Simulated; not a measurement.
# Quasiparticle gap of PtSSe/PtSSe (1T bilayer), part 2 of 3

Aim: the quasiparticle gap of PtSSe/PtSSe (1T bilayer), starting from PBEsol.

PBEsol, then G0W0 on it, plane waves, PAW. Known limits of the many-body steps: finite bands, screening cutoff and k mesh; no spin-orbit coupling in G0W0; no spin polarisation.

So far: The starting structure; Relaxing the structure.

### 3. Bands along the symmetry lines

Levels along a band path and on the mesh show where this functional puts the band edges.

This step: DFT, PBEsol, plane waves, PAW; PAW set soft_1.

The cell differs from the one that the last finished run ended in (c 43.400 → 38.100 Å).

The input, input.yaml:

```yaml
crystal:
  lattice:
    - [3.5939179393, 0.0, 0.0]
    - [-1.7969589697, 3.1124242346, 0.0]
    - [0.0, 0.0, 38.1]
  atoms:
    - { symbol: Pt, position: [0.0, 0.0, 0.4376916655] }
    - { symbol: S, position: [0.3333333333, 0.6666666667, 0.469094015] }
    - { symbol: Se, position: [0.6666666667, 0.3333333333, 0.4024793066] }
    - { symbol: Pt, position: [0.6666666667, 0.3333333333, 0.5623057712] }
    - { symbol: S, position: [0.0, 0.0, 0.5311928772] }
    - { symbol: Se, position: [0.3333333333, 0.6666666667, 0.5975206934] }
  periodic: [true, true, false]
kpoints:
  mp_grid: { grid: [6, 6, 1] }
  band_path:
    path:
      - [0, 0, 0]
      - [0.5, 0, 0]
      - [0.3333333333333, 0.3333333333333, 0]
      - [0, 0, 0]
    npoints: 10
hamiltonian:
  xc: pbesol
  pseudopotentials: { kind: paw, paw: { folder: soft_1 }, xc_functional: pbe }
scf:
  occupations: { method: fermi_dirac, width: 0.02 }
  n_extra_bands: 6
output:
  eigenvalues: true
  forces: true
  stress: true
  write_density: true
  write_potential: true
  elf: true
  volumetric_format: npy
```

Run with:

```bash
> dft run input.yaml --threads 8 --pin off --max-ram 17510MiB --backend cpu --events-out ev --progress --plain --runs-dir out
```

Numbers of over 12 decimals in the logs are rounded to 6 here.

Log:

```text
[...]
Crystal: 6 atoms, lattice volume = 426.179 Å³
Basis set: ecut = 420 eV, 8191 PW (Γ), exchange–correlation on 50×50×512 points (8 copies of the dense FFT grid, shifted against one another)
Bands: 46, of which v1, the nominal top of the filled ones, is band 40 counted from 1 (39 counted from 0)
Symmetry: 6 space group operations
[...]
k-points: 7 of 36 (time reversal used)
[...]
SCF iter   1: F=—  HF=-37393.373631 eV  |F-HF|=—  |Δ(HF+E_count)|=         —  Δρ=4.69e-2  dr2=1.08e1  ethr=3.10e-3  ⟨swp⟩=18.1  Hψ=2242  notcnv=0
[...]
SCF iter  14: F=-37391.216440 eV  HF=-37391.216440 eV  |F-HF|=1.46e-9  |Δ(HF+E_count)|=   3.94e-9  Δρ=9.26e-7  dr2=1.89e-8  ethr=1.25e-10  ⟨swp⟩=27.4  Hψ=3318  notcnv=0
SCF 1 converged in 14 iterations: F = -37391.216440 eV  dr2 = 1.89e-8
[...]
NSCF: frozen V_eff on 31 k-points
WARN: The output density's exchange-correlation potential varies sharply where the density is thin. Do not read a vacuum level from v_tot or v_xc, or from such a field of the output density. On a cell that repeats whose density bears no net charge and no dipole along the vacuum's axis use v_es (v_loc + v_h of the components); under efield.dipole_correction with no amplitude use v_es + v_field, which holds any externa [...]
SCF converged after 14 iterations
Free energy (F): -37391.216440 eV
[...]
Internal energy: -37391.216440 eV  (E = F + TS)
E sigma→0 (E₀):  -37391.216440 eV
Fermi energy:    -4.591880 eV
[...]
--- Forces (eV/Å), atoms counted from 1 ---
  atom   1  Pt    -0.00000000    -0.00000000    -0.11015405
  atom   2  S     -0.00000000    -0.00000000    -0.03781446
  atom   3  Se     0.00000000     0.00000000    -0.08558655
  atom   4  Pt    -0.00000000    -0.00000000     0.09220694
  atom   5  S     -0.00000000    -0.00000000     0.04359430
  atom   6  Se     0.00000000     0.00000000     0.09776384
  max |Σ_I F_I| component: 1.00e-5 eV/Å
--- 2D stress c σ (N/m, compression-positive) ---
        2.740068      -0.000000       0.000000
        0.000000       2.740068       0.000000
        0.000000       0.000000       0.000000
  P = ½ c Tr σ = 2.7401 N/m
--- Band table (eV; the first three rows and the last of 7) ---
  k-point 0: bands = [... 36 lower, -6.0054, -5.6914, -5.6914, -5.1537, -2.6805, -2.6805, -2.3329, -2.3329, ... 2 higher]
  k-point 1: bands = [... 36 lower, -6.0179, -5.9327, -5.6794, -4.9893, -3.8022, -3.5068, -3.0792, -2.6458, ... 2 higher]
  k-point 2: bands = [... 36 lower, -6.7512, -6.4175, -6.3517, -5.9691, -3.9061, -3.2684, -3.1753, -2.6571, ... 2 higher]
  k-point 6: bands = [... 36 lower, -6.7884, -6.7498, -6.4419, -6.2210, -4.2164, -3.9154, -3.5497, -2.9857, ... 2 higher]
```

It took 7.8 s on 8 threads of Arm Neoverse V1, shared host; peak memory 1.4 GiB; 59 s of CPU time.

The column dr2 measures how far the density is from self-consistency, as an energy; F and HF (Harris–Foulkes) agree once it is small.

Numbers from this step:

* filled bands: 40
* gap: 0.4874 eV
* valence top at: k = (0.067, 0.067, 0.000)
* conduction bottom at: k = (0.267, 0.267, 0.000)
* least direct gap: 1.182 eV
* cell height: 38.1 Å
* thickness between outer atoms: 7.431 Å
* ionisation potential (top face): 4.831 eV
* electron affinity (top face): 4.343 eV

Over mesh and path the gap is 0.487 eV, from k = (0.067, 0.067, 0.000) to k = (0.267, 0.267, 0.000). The least direct gap found is 1.182 eV, at k = (0.100, 0.100, 0.000). On the 6×6×1 mesh alone the same run gives 0.773 eV, so that mesh misses an edge of PBEsol: 0.773 − 0.487 = +0.286 eV. The program's warnings for this run: xc potential rough in thin density.

Electronic bands along the path, in eV, zero at the top of the highest nominally filled band:

```
point  band 37  band 38  band 39  band 40  band 41  band 42  band 43  band 44
    Γ    -1.24    -0.93    -0.93    -0.39     2.08     2.08     2.43     2.43
    M    -2.84    -2.72    -2.47    -2.06     1.67     1.69     1.86     2.27
    K    -2.03    -1.99    -1.68    -1.46     0.55     0.85     1.21     1.78
    Γ    -1.24    -0.93    -0.93    -0.39     2.08     2.08     2.43     2.43
```

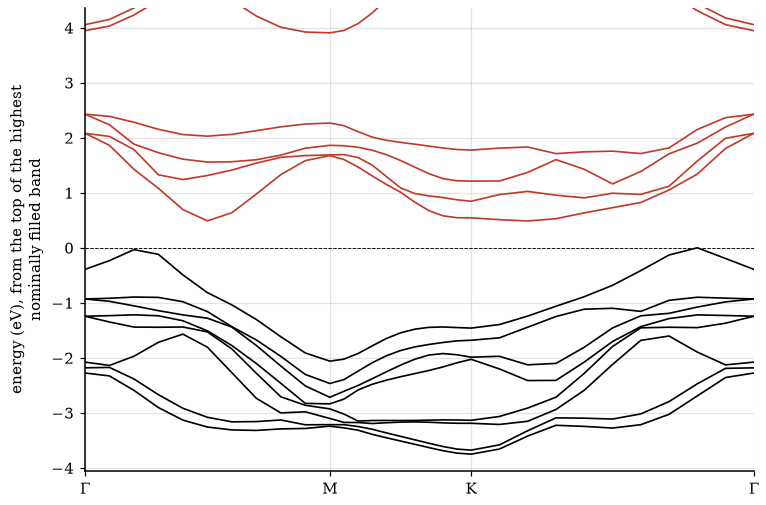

Electronic bands along the path; lines of filled and empty bands in two colours.

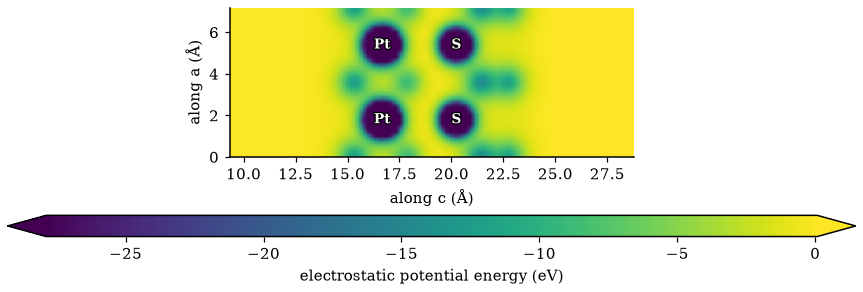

Electrostatic potential energy in the ca plane at fractional y = 0.000, with atoms of Pt and S within 0.2 Å of it. With pseudopotentials it is smooth inside the atoms' cores, unlike the true potential. The map starts off the cell's origin, so that atoms lie inside it. The far vacuum is left out of the map.

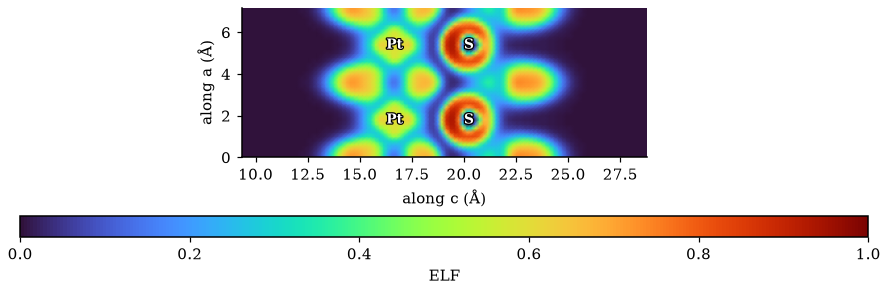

ELF in the ca plane at fractional y = 0.000, with atoms of Pt and S within 0.2 Å of it. It is the smooth field of the valence electrons, not physical close to the nuclei. The map starts off the cell's origin, so that atoms lie inside it. The far vacuum is left out of the map.

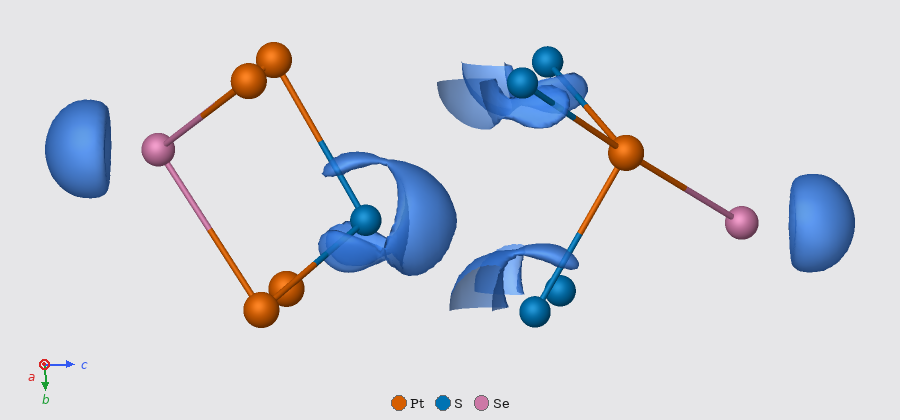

Surface of ELF = 0.85. Bonds to atoms that aren't drawn are left out.

### 4. One-shot GW

G0W0 replaces the xc potential by a self-energy built once from the orbitals of the start. Levels are corrected in the window of bands that the input names, at points of the mesh.

This step: G0W0 on PBEsol, plane waves, PAW; PAW set soft_1.

input.yaml, the sections that differ from step 3:

```yaml
kpoints:
  mp_grid: { grid: [6, 6, 1] }
scf:
  occupations: { method: fixed }
  convergence: { dr2_threshold: 1.0e-10 }
gw:
  n_empty_bands: 628
  ecut_chi: 75.0
  qp_bands: [v2, c2]
  qp_kpoints: band_edges
  screening: { model: contour_deformation }
# crystal, hamiltonian: as in step 3
# output: removed
```

Log:

```text
[...]
Crystal: 6 atoms, lattice volume = 426.179 Å³
Basis set: ecut = 420 eV, 8191 PW (Γ)
Bands: 48, of which v1, the nominal top of the filled ones, is band 40 counted from 1 (39 counted from 0)
Symmetry: 6 space group operations
[...]
k-points: 7 of 36 (time reversal used)
[...]
SCF iter   1: F=—  HF=-37393.370189 eV  |F-HF|=—  |Δ(HF+E_count)|=         —  Δρ=4.68e-2  dr2=1.08e1  ethr=3.10e-3  ⟨swp⟩=7.4  Hψ=1561  notcnv=0  defer=38
[...]
SCF iter  17: F=-37391.216405 eV  HF=-37391.216405 eV  |F-HF|=4.00e-10  |Δ(HF+E_count)|=  9.46e-11  Δρ=7.41e-8  dr2=7.68e-11  ethr=1.00e-12  ⟨swp⟩=23.1  Hψ=2035  notcnv=0
SCF 1 converged in 17 iterations: F = -37391.216405 eV  dr2 = 7.68e-11
[...]
G₀W₀ screening: q 1/7
[... further progress lines ...]
SCF converged after 17 iterations
Free energy (F): -37391.216405 eV
[...]
Internal energy: -37391.216405 eV  (E = F + TS)
E sigma→0 (E₀):  -37391.216405 eV
Fermi energy:    -4.989135 eV
[...]
--- Band table (eV; the first three rows and the last of 7) ---
  k-point 0: bands = [... 36 lower, -6.0052, -5.6913, -5.6913, -5.1535, -2.6803, -2.6803, -2.3327, -2.3327, ... 4 higher]
  k-point 1: bands = [... 36 lower, -6.0177, -5.9325, -5.6792, -4.9891, -3.8020, -3.5066, -3.0790, -2.6456, ... 4 higher]
  k-point 2: bands = [... 36 lower, -6.7510, -6.4174, -6.3516, -5.9689, -3.9059, -3.2682, -3.1751, -2.6569, ... 4 higher]
  k-point 6: bands = [... 36 lower, -6.7882, -6.7496, -6.4417, -6.2208, -4.2162, -3.9152, -3.5495, -2.9855, ... 4 higher]
  ° read free of the cell's end (the report's vacuum.weakly_bound_levels)
--- G₀W₀: contour deformation, 7 samples at zero and on the imaginary axis and 2 off it, 36 q-points, 628 empty bands' worth ---
  eigenvalues of the whole cell's RPA ε∞ on this k-mesh (on a slab, of 1 + 4πα/V) = 1.2420, 6.0632, 6.0632; static W/v taken at q = 0 is 0.343634
  gw.qp_kpoints: band_edges: 6 of 7 stored k-points solved, in 1 pass; an edge of the gap read off the rows below is read off those points alone
    valence top: of the k-points left out ik 3 came nearest to being solved in a further pass, in band 40 (counted from 1, as in the quasiparticle table): it holds the edge there only if its correction is more favourable than any solved in that band by at least 1.832 eV; those differ by 0.088 eV
    conduction bottom: of the k-points left out ik 3 came nearest to being solved in a further pass, in band 41 (counted from 1, as in the quasiparticle table): it holds the edge there only if its correction is more favourable than any solved in that band by at least 1.080 eV; those differ by 0.060 eV
    ik  band        ε_KS         Σx   Σc(E_QP)       V_xc       Z   E_QP_lin       E_QP  E_QP is
     0    39     -5.6913   -18.1389     1.4664   -16.5242  0.7168    -5.8404    -5.8396  root
     0    40     -5.1535   -17.7167     1.1865   -16.4218  0.7146    -5.2623    -5.2619  root
     0    41     -2.6803   -16.9046    -3.0516   -20.4920  0.6968    -2.1313    -2.1444  root
     0    42     -2.6803   -16.9046    -3.0516   -20.4920  0.6968    -2.1313    -2.1444  root
     1    39     -5.6792   -19.9403     1.8352   -17.9574  0.7182    -5.8276    -5.8268  root
     1    40     -4.9891   -19.7468     1.3578   -18.3202  0.7202    -5.0580    -5.0579  root
     1    41     -3.8020   -16.4010    -2.6317   -19.5091  0.7243    -3.3160    -3.3257  root
     1    42     -3.5066   -16.3259    -2.7737   -19.5970  0.7187    -2.9970    -3.0092  root
     2    39     -6.3516   -21.4584     2.5741   -18.7058  0.6999    -6.5316    -6.5301  root
     2    40     -5.9689   -21.0411     2.2685   -18.6158  0.7055    -6.1267    -6.1257  root
     2    41     -3.9059   -17.0843    -2.8171   -20.4236  0.7233    -3.3717    -3.3836  root
     2    42     -3.2682   -16.0376    -3.1560   -19.7027  0.7047    -2.7462    -2.7591  root
     4    39     -5.8611   -19.7780     1.9736   -17.6294  0.7115    -6.0374    -6.0361  root
     4    40     -5.4436   -20.9709     1.9335   -18.9234  0.7164    -5.5581    -5.5576  root
     4    41     -4.0326   -15.6617    -2.8354   -18.9958  0.7254    -3.5234    -3.5339  root
     4    42     -3.7698   -16.5514    -2.9508   -20.0264  0.7212    -3.2322    -3.2456  root
     5    39     -6.3183   -22.9831     2.7986   -20.0152  0.7045    -6.4890    -6.4876  root
     5    40     -6.0728   -22.8771     2.6978   -20.0270  0.7052    -6.2263    -6.2252  root
     5    41     -3.9608   -16.3370    -2.8732   -19.7164  0.7218    -3.4430    -3.4546  root
     5    42     -3.6091   -16.1322    -3.0857   -19.7394  0.7139    -3.0739    -3.0876  root
     6    39     -6.4417   -24.6474     3.2357   -21.2450  0.7003    -6.6098    -6.6084  root
     6    40     -6.2208   -24.8843     3.2406   -21.4937  0.7000    -6.3717    -6.3708  root
     6    41     -4.2162   -16.5226    -2.9419   -19.9909  0.7221    -3.6776    -3.6898  root
     6    42     -3.9152   -16.0150    -3.0415   -19.5762  0.7183    -3.3833    -3.3956  root
```

Run time: 10 min. Hardware: 8 threads; peak memory 14 GiB.

This step gave:

| Item | Value |
| --- | --- |
| bands summed | 668 |
| plane waves in the screening matrix | 671 |
| q-points in the mesh | 36 |
| G0W0 gap over the corrected points | 1.368 eV |
| k of the valence top | 0, 0.1667, 0 |
| k of the conduction bottom | 0.3333, 0.3333, 0 |
| starting gap on the mesh | 0.7729 eV |
| Z at the valence top | 0.7202 |
| Z at the conduction bottom | 0.7221 |
| least direct G0W0 gap over the corrected points | 1.732 eV |

Over 6 of 7 irreducible mesh points the G0W0 gap is 1.368 eV, from k = (0.000, 0.167, 0.000) to k = (0.333, 0.333, 0.000). The PBEsol gap of this run on the mesh is 0.773 eV. The two states that bound the G0W0 gap lie that far apart at the start, so the correction of the gap is 1.368 − 0.773 = +0.595 eV.

Labels follow the order of the start: v1 is the top filled band, c1 the lowest empty one; levels that stay degenerate share a row, the window can cut a multiplet, doubted levels are not marked in this list, bands outside the window were not corrected, and the list may be a part of the corrected levels. The levels before and after the correction (eV, zero at the valence-band top of each column):

```
           conduction bottom  valence top
Kohn-Sham               0.77         0.00
     G0W0               1.37         0.00
```

```
                        level  occupation  energy (eV)
Kohn-Sham      (0 0.167 0) v2           2       -0.690
Kohn-Sham      (0 0.167 0) v1           2        0.000
Kohn-Sham      (0 0.167 0) c1           0        1.187
Kohn-Sham      (0 0.167 0) c2           0        1.483
Kohn-Sham  (0.333 0.333 0) v2           2       -1.453
Kohn-Sham  (0.333 0.333 0) v1           2       -1.232
Kohn-Sham  (0.333 0.333 0) c1           0        0.773
Kohn-Sham  (0.333 0.333 0) c2           0        1.074
     G0W0      (0 0.167 0) v2           2       -0.769
     G0W0      (0 0.167 0) v1           2        0.000
     G0W0      (0 0.167 0) c1           0        1.732
     G0W0      (0 0.167 0) c2           0        2.049
     G0W0  (0.333 0.333 0) v2           2       -1.551
     G0W0  (0.333 0.333 0) v1           2       -1.313
     G0W0  (0.333 0.333 0) c1           0        1.368
     G0W0  (0.333 0.333 0) c2           0        1.662
```

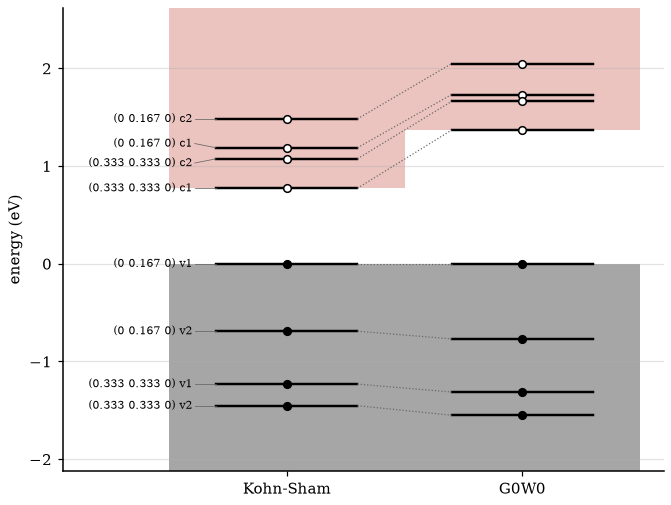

Levels before and after the correction. Shaded: valence and conduction bands. Filled marks are occupied levels, open marks empty ones.

The parts of the quasiparticle energy for the two states that bound the G0W0 gap, in eV on the run's own scale (QP = start + Σx + Σc − Vxc, with Σc at the quasiparticle energy):

```
             edge                      k  band   start       Σx      Σc      Vxc      Z      QP
      valence top  (0.000, 0.167, 0.000)    40  −4.989  −19.747   1.358  −18.320  0.720  −5.058
conduction bottom  (0.333, 0.333, 0.000)    41  −4.216  −16.523  −2.942  −19.991  0.722  −3.690
```

[end of part 2 of 3]

[Paths, hosts, dates, memory and timing lines, banners, echoed tables and standing remarks are left out of the program output.]

[Logs are printed without paths, hosts, clocks, repeated set-up lines and the standing remarks that a program may print on its own settings, such as how far it seeks lower states.]

[Runs of the session that timed out or met a known fault of the program may be left out.]

[Cells called generated may have been cut or substituted from an entry of the Crystallography Open Database or the Materials Project.]

[Hosts, paths, dates, database ids (printed as entryN), source tags and the programs' standing remarks are cut or masked in the printed files.]
